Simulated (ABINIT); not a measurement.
# Te2Mo (P6_3/mmc): the gap under hydrostatic strain

Aim: the gap of Te2Mo (P6_3/mmc) under hydrostatic strain, by PBE and G0W0.

Method: PBE and many-body steps on it, plane waves, in ABINIT 10.8.3.

### Step 1. Set-up

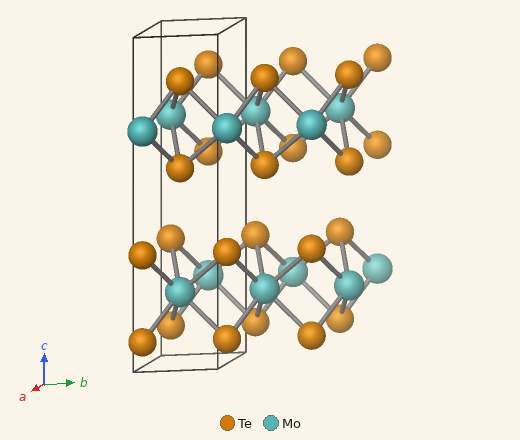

The cell as given, slightly off an axis (tellurium orange, molybdenum teal). 2×3×1 cells are drawn.

Geometry: measured (diffraction), ions relaxed with ABINIT, PBE. The runs that relaxed it are not among those shown. Spin-orbit coupling is left out unless a step names it.

### Step 2. Ground state

This step: ABINIT 10.8.3; DFT, PBE, plane waves, norm-conserving pseudopotentials.

The ground-state density comes first.

Contents of run.abi:

```
acell 3*1.0 Angstrom
rprim 
  3.518200000003 -0.000000000001 0.000000000000
  -1.759100000001 3.046850575598 0.000000000000
  0.000000000000 0.000000000000 13.973600000000
ntypat 2
znucl 52 42
natom 6
typat 1 1 1 1 2 2
xred 
  0.333333333333 0.666666666667 0.620108272390
  0.666666666667 0.333333333333 0.120108272390
  0.333333333333 0.666666666667 0.879891727610
  0.666666666667 0.333333333333 0.379891727610
  0.333333333333 0.666666666667 0.250000000000
  0.666666666667 0.333333333333 0.750000000000
pp_dirpath "pseudos"
pseudos "Te.upf, Mo.upf"
ecut 39
ngkpt 6 6 2
nshiftk 1
shiftk 0 0 0
kptopt 1
chksymbreak 0
nband 69
occopt 1
tolvrs 1e-08
nstep 60
prtwf 0
optforces 0
optstress 0
indata_prefix "in"
outdata_prefix "out"
tmpdata_prefix "tmp"
```

On the command line:

```console
$ OMP_NUM_THREADS=1 mpirun -n 4 abinit run.abi > log
```

Numbers of over 12 decimals in the logs are rounded to 6 here.

Output:

```text
.Version 10.8.3 of ABINIT. v10.8.2 released Aug 2026.

 Symmetries : space group P6_3/m m c (#194); Bravais hP (primitive hexag.)
================================================================================
 Values of the parameters that define the memory need of the present run
     intxc =       0    ionmov =       0      iscf =       7    lmnmax =       8
     lnmax =       8     mgfft =     150  mpssoang =       4    mqgrid =    7424
     natom =       6  nloc_mem =       1    nspden =       1   nspinor =       1
[...]
psp_core            :  1.80933316097207E+01
local_psp           : -1.24504361095316E+03
non_local_psp       : -3.99062099619345E+01
total_energy        : -1.26255707198481E+03
total_energy_eV     : -3.43559281433734E+04
band_energy         : -1.82382381459024E+02

== END DATASET(S) ==============================================================
================================================================================

 -outvars: echo values of variables after computation  --------
           etotal     -1.2625570720E+03
            nband          69
             nkpt          14
          spgroup         194
 [... the other variables as echoed above ...]

 Calculation completed.
```

The job ended after 4.5 min (4 MPI ranks of Intel Xeon Platinum 8488C (Sapphire Rapids), shared host; peak memory 0.72 GiB).

Numbers from this step:

```yaml
total_energy: -34355.9281 eV
gap: 0.8174 eV
k_of_the_valence_top: 0, 0, 0
k_of_the_conduction_bottom: 0.1667, 0.1667, 0
least_direct_gap: 1.047 eV
```

The gap is indirect, with the least direct gap 0.23 eV higher.

### Step 3. Empty states on the mesh, 3×3×1 mesh, 192 bands

The sums over transitions need many empty states on a uniform mesh; this step solves for them.

Edit run.abi of step 2 so:

```diff
@@ -19,3 +19,3 @@
 ecut 39
-ngkpt 6 6 2
+ngkpt 3 3 1
 nshiftk 1
@@ -24,9 +24,10 @@
 chksymbreak 0
-nband 69
-occopt 1
-tolvrs 1e-08
+iscf -2
+irdden 1
+istwfk *1
+nband 192
+nbdbuf 16
+tolwfr 1e-09
 nstep 60
-prtwf 0
-optforces 0
-optstress 0
+prtvol 0
 indata_prefix "in"
```

On the command line:

```console
$ OMP_NUM_THREADS=1 mpirun -n 3 abinit run.abi > log
```

Output:

```text
.Version 10.8.3 of ABINIT. v10.8.2 released Aug 2026.

 Symmetries : space group P6_3/m m c (#194); Bravais hP (primitive hexag.)
[... echo of the input left out ...]
== DATASET  1 ==================================================================
-   mpi_nproc: 3, omp_nthreads: 1 (-1 if OMP is not activated)

--- !DatasetInfo
iteration_state: {dtset: 1, }
dimensions: {natom: 6, nkpt: 3, mband: 192, nsppol: 1, nspinor: 1, nspden: 1, mpw: 11799, }
cutoff_energies: {ecut:  39.0, pawecutdg:  -1.0, }
[...]
1.80228    1.80228    1.80258    1.80258    1.80373    1.80401    1.80401    1.84232
   1.87797    1.87797    1.88831    1.88831    1.91209    1.95189    1.95410    1.97153
 prteigrs : prtvol=0 or 1, do not print more k-points.

== END DATASET(S) ==============================================================
================================================================================

 -outvars: echo values of variables after computation  --------
            nband         192
             nkpt           3
          spgroup         194
 [... the other variables as echoed above ...]

 Calculation completed.
```

The job ended after 3 min (3 MPI ranks; peak memory 0.43 GiB).

Numbers from this step:

| Item | Value |
| --- | --- |
| gap | 1.014 eV |
| k of the valence top | 0, 0, 0 |
| k of the conduction bottom | 0.3333, 0.3333, 0 |
| least direct gap | 1.047 eV |
| k points computed | 3 |
| lowest point of the top converged band, above the valence top | 36.54 eV |

On this mesh the gap is 1.014 eV. The earlier step found 0.817 eV, so this mesh misses an edge.

### Step 4. Screening, 3×3×1 mesh, 176 bands, screening to 130.6 eV

The RPA dielectric matrix is built and inverted for each q.

This step: RPA screening on PBE, plane waves, norm-conserving pseudopotentials.

Edit run.abi of step 3 so:

```diff
@@ -24,10 +24,11 @@
 chksymbreak 0
-iscf -2
-irdden 1
 istwfk *1
-nband 192
-nbdbuf 16
-tolwfr 1e-09
-nstep 60
-prtvol 0
+occopt 1
+irdwfk 1
+optdriver 3
+nband 176
+ecuteps 4.8
+inclvkb 2
+awtr 1
+symchi 1
 indata_prefix "in"
```

On the command line:

```console
$ OMP_NUM_THREADS=1 mpirun -n 4 abinit run.abi > log
```

Output:

```text
.Version 10.8.3 of ABINIT. v10.8.2 released Aug 2026.

 Symmetries : space group P6_3/m m c (#194); Bravais hP (primitive hexag.)
[... echo of the input left out ...]
== DATASET  1 ==================================================================
-   mpi_nproc: 4, omp_nthreads: 1 (-1 if OMP is not activated)

--- !DatasetInfo
iteration_state: {dtset: 1, }
dimensions: {natom: 6, nkpt: 3, mband: 176, nsppol: 1, nspinor: 1, nspden: 1, mpw: 11799, }
cutoff_energies: {ecut:  39.0, pawecutdg:  -1.0, }
[...]
--------------------------------------------------------------------------------
[... chi0 elements left out ...]
 For q-point:  0.000010 0.000020 0.000030
  dielectric constant =  20.1552
  dielectric constant without local fields =  22.8700

  Average fulfillment of the sum rule on Im[epsilon] for q-point    1 :     56.14  [%]
[... wings left out ...]
  q-point number  2        q = ( 0.333333, 0.000000, 0.000000) [r.l.u.]
--------------------------------------------------------------------------------
[... chi0 elements left out ...]
  Average fulfillment of the sum rule on Im[epsilon] for q-point    2 :     51.85  [%]

 [... 1 further q-points ...]
```

Elapsed: 2.7 min, on 4 MPI ranks; peak memory 2.2 GiB; 11 min of CPU time.

Numbers from this step:

- ε∞ with local fields, on this mesh, along the program's q direction: 20.16
- the same without local fields: 22.87
- plasma frequency: 33.79 eV
- plane waves in the screening matrix: 525

Local fields lower ε∞ by 12 %. On a Γ-centred mesh this coarse the value itself is usually too large, while a short band sum pulls it down.

### Step 5. G0W0, strain +0 %

The self-energy is evaluated for the states that the input lists, and the levels follow from it, in one-shot runs by the linearised quasiparticle equation.

This step: G0W0 on PBE, plane waves, norm-conserving pseudopotentials.

Edit run.abi of step 4 so:

```diff
@@ -27,8 +27,17 @@
 irdwfk 1
-optdriver 3
+optdriver 4
 nband 176
+gwcalctyp 0
+ecutsigx 39
+symsigma 1
+nkptgw 2
+kptgw 
+  0.0000000000 0.0000000000 0.0000000000
+  0.3333333333 0.3333333333 0.0000000000
+bdgw 
+  61 64
+  61 64
 ecuteps 4.8
-inclvkb 2
-awtr 1
-symchi 1
+irdscr 1
+ppmodel 1
 indata_prefix "in"
```

Output:

```text
.Version 10.8.3 of ABINIT. v10.8.2 released Aug 2026.

 Symmetries : space group P6_3/m m c (#194); Bravais hP (primitive hexag.)
[... echo of the input left out ...]
== DATASET  1 ==================================================================
-   mpi_nproc: 4, omp_nthreads: 1 (-1 if OMP is not activated)

--- !DatasetInfo
iteration_state: {dtset: 1, }
dimensions: {natom: 6, nkpt: 3, mband: 176, nsppol: 1, nspinor: 1, nspden: 1, mpw: 11799, }
cutoff_energies: {ecut:  39.0, pawecutdg:  -1.0, }
electrons: {nelect:   1.24000000E+02, charge:   0.00000000E+00, occopt:   1.00000000E+00, tsmear:   1.00000000E-02, }

 SIGMA: Calculation of the GW corrections

 Based on a program developped by R.W. Godby, V. Olevano, G. Onida, and L. Reining.
 Incorporated in ABINIT by V. Olevano, G.-M. Rignanese, and M. Torrent.
.Using double precision arithmetic ; gwpc =  8

[... cell and pseudopotentials left out ...]
--------------------------------------------------------------------------------

 ==== K-mesh for the wavefunctions ====
 Number of points in the irreducible wedge :     3
[... list of points left out ...]
 Together with 24 symmetry operations and time-reversal symmetry
 yields     9 points in the full Brillouin Zone.

 ==== Q-mesh for screening function ====
 Number of points in the irreducible wedge :     3
[... list of points left out ...]
 Together with 24 symmetry operations and time-reversal symmetry
 yields     9 points in the full Brillouin Zone.

 vcoul_init : cutoff-mode = AUXILIARY_FUNCTION
 q-points for optical limit:   1
     1)      0.000010    0.000020    0.000030
 setmesh: FFT mesh size selected  =    36x   36x  150
          total number of points  =       194400

 Number of electrons calculated from density =  124.0000; Expected =  124.0000
 average of density, n =  0.122672
 r_s =    1.2485
 omega_plasma =   33.7853 [eV]

 === KS Band Gaps ===
  >>>> For spin  1
   Minimum direct gap =   1.0472 [eV], located at k-point      :   0.3333  0.3333  0.0000
   Fundamental gap    =   1.0139 [eV], Top of valence bands at :   0.0000  0.0000  0.0000
                                       Bottom of conduction at :   0.3333  0.3333  0.0000
 SIGMA fundamental parameters:
 PLASMON POLE MODEL  1
 number of plane-waves for SigmaX                11799
 number of plane-waves for SigmaC and W            525
 number of plane-waves for wavefunctions         11799
 number of bands                                   176
 number of independent spin polarizations            1
 number of spinorial components                      1
 number of k-points in IBZ                           3
 number of q-points in IBZ                           3
 number of symmetry operations                      24
 number of k-points in BZ                            9
 number of q-points in BZ                            9
 number of frequencies for dSigma/dE                 9
 frequency step for dSigma/dE [eV]                0.25
 number of omega for Sigma on real axis              0
 max omega for Sigma on real axis  [eV]           0.00
 zcut for avoiding poles [eV]                     0.10

 EPSILON^-1 parameters (SCR file):
 dimension of the eps^-1 matrix on file            525
 dimension of the eps^-1 matrix used               525
 number of plane-waves for wavefunctions         11799
 number of bands                                   176
 number of q-points in IBZ                           3
 number of frequencies                               2
 number of real frequencies                          1
 number of imag frequencies                          1

 matrix elements of self-energy operator (all in [eV])

 Perturbative Calculation

--- !SelfEnergy_ee
iteration_state: {dtset: 1, }
kpoint     : [   0.000,    0.000,    0.000, ]
spin       : 1
KS_gap     :    2.905
QP_gap     :    3.143
Delta_QP_KS:    0.238
data: !SigmaeeData |
     Band     E0 <VxcDFT>   SigX SigC(E0)      Z dSigC/dE  Sig(E)    E-E0       E
       61   9.603 -13.468 -15.348   1.834   0.803  -0.245 -13.505  -0.037   9.565
       62   9.915 -16.260 -16.774   1.101   0.780  -0.282 -15.803   0.457  10.373
       63  12.820 -15.022 -10.694  -3.454   0.796  -0.256 -14.326   0.696  13.515
[...]
--- !SelfEnergy_ee
iteration_state: {dtset: 1, }
kpoint     : [   0.333,    0.333,    0.000, ]
spin       : 1
KS_gap     :    1.047
QP_gap     :    1.487
Delta_QP_KS:    0.440
data: !SigmaeeData |
     Band     E0 <VxcDFT>   SigX SigC(E0)      Z dSigC/dE  Sig(E)    E-E0       E
[...]
63  10.929 -17.039 -12.267  -3.565   0.772  -0.296 -16.108   0.931  11.860
       64  10.929 -17.039 -12.267  -3.565   0.772  -0.296 -16.108   0.931  11.860

== END DATASET(S) ==============================================================
================================================================================

 -outvars: echo values of variables after computation  --------
           etotal      0.0000000000E+00
            nband         176
             nkpt           3
          spgroup         194
 [... the other variables as echoed above ...]

 Calculation completed.
```

Wall time 28 s (4 MPI ranks); peak memory 1.6 GiB.

This step gave:

- G0W0 gap on the points computed: 1.487 eV
- starting gap on the mesh: 1.014 eV
- k of the valence top: 0, 0, 0
- k of the conduction bottom: 0.3333, 0.3333, 0
- Z at the valence top: 0.78
- Z at the conduction bottom: 0.772
- least direct G0W0 gap on the computed points: 1.487 eV

The gap on the mesh goes from 1.01 eV to 1.49 eV, a correction of +0.47 eV. The start differs from the 0.82 eV found before because the two sample other k points.

### Step 6. G0W0, strain -1 %

The cell differs from the one that the last finished run ended in (a 3.518 → 3.483 Å, b 3.518 → 3.483 Å, c 13.974 → 13.834 Å).

Contents of run.abi:

```
acell 3*1.0 Angstrom
rprim 
  3.483018000003 -0.000000000001 0.000000000000
  -1.741509000001 3.016382069842 0.000000000000
  0.000000000000 0.000000000000 13.833864000000
ntypat 2
znucl 52 42
natom 6
typat 1 1 1 1 2 2
xred 
  0.333333333333 0.666666666667 0.618060171321
  0.666666666667 0.333333333333 0.118060171321
  0.333333333333 0.666666666667 0.881939828679
  0.666666666667 0.333333333333 0.381939828679
  0.333333333333 0.666666666667 0.250000000000
  0.666666666667 0.333333333333 0.750000000000
pp_dirpath "pseudos"
pseudos "Te.upf, Mo.upf"
ecut 39
ngkpt 3 3 1
nshiftk 1
shiftk 0 0 0
kptopt 1
chksymbreak 0
istwfk *1
occopt 1
irdwfk 1
optdriver 4
nband 173
gwcalctyp 0
ecutsigx 39
symsigma 1
nkptgw 2
kptgw 
  0.3333333333 0.3333333333 0.0000000000
  0.0000000000 0.0000000000 0.0000000000
bdgw 
  61 65
  61 64
ecuteps 4.8
irdscr 1
ppmodel 1
indata_prefix "in"
outdata_prefix "out"
tmpdata_prefix "tmp"
```

Output:

```text
.Version 10.8.3 of ABINIT. v10.8.2 released Aug 2026.

 Symmetries : space group P6_3/m m c (#194); Bravais hP (primitive hexag.)
[... echo of the input left out ...]
== DATASET  1 ==================================================================
-   mpi_nproc: 4, omp_nthreads: 1 (-1 if OMP is not activated)

--- !DatasetInfo
iteration_state: {dtset: 1, }
dimensions: {natom: 6, nkpt: 3, mband: 173, nsppol: 1, nspinor: 1, nspden: 1, mpw: 11449, }
cutoff_energies: {ecut:  39.0, pawecutdg:  -1.0, }
[...]
Band     E0 <VxcDFT>   SigX SigC(E0)      Z dSigC/dE  Sig(E)    E-E0       E
[...]
63  13.363 -15.055 -10.701  -3.474   0.798  -0.254 -14.353   0.702  14.065
       64  13.363 -15.055 -10.701  -3.474   0.798  -0.254 -14.353   0.702  14.065

== END DATASET(S) ==============================================================
================================================================================

 -outvars: echo values of variables after computation  --------
           etotal      0.0000000000E+00
            nband         173
             nkpt           3
          spgroup         194
 [... the other variables as echoed above ...]

 Calculation completed.
```

Elapsed: 31 s, on 4 MPI ranks; peak memory 1.6 GiB; 2.1 min of CPU time.

Numbers from this step:

- G0W0 gap on the points computed: 1.185 eV
- starting gap on the mesh: 1.035 eV
- k of the valence top: 0.3333, 0.3333, 0
- k of the conduction bottom: 0.3333, 0.3333, 0
- least direct G0W0 gap on the computed points: 1.185 eV

The gap on the mesh goes from 1.04 eV to 1.18 eV, a correction of +0.15 eV.

Ground state, empty states and screening of this cell were made anew, as for the first cell; those steps are not shown. Geometry: measured (diffraction), hydrostatic strain, ions relaxed with ABINIT, PBE.

(Part 1 of 2 ends here.)

[Paths, hosts, dates, memory and timing lines, banners, echoed tables and standing remarks are left out of the program output.]

[Logs are printed without paths, hosts, clocks, repeated set-up lines and the standing remarks that a program may print on its own settings, such as how far it seeks lower states.]

[Runs of the session that timed out or met a known fault of the program may be left out.]

[Hosts, paths, dates, database ids (printed as entryN), source tags and the programs' standing remarks are cut or masked in the printed files.]

[G0W0 gaps are taken among the corrected bands and points alone; a level outside them can change the order at an edge.]

[Where the unnamed code stands beside ABINIT at settings called matched, ABINIT's density can come from a denser mesh and the files from another edition; pairs whose starting gaps differed by over 0.03 eV were left out, so agreement reads better than it is.]
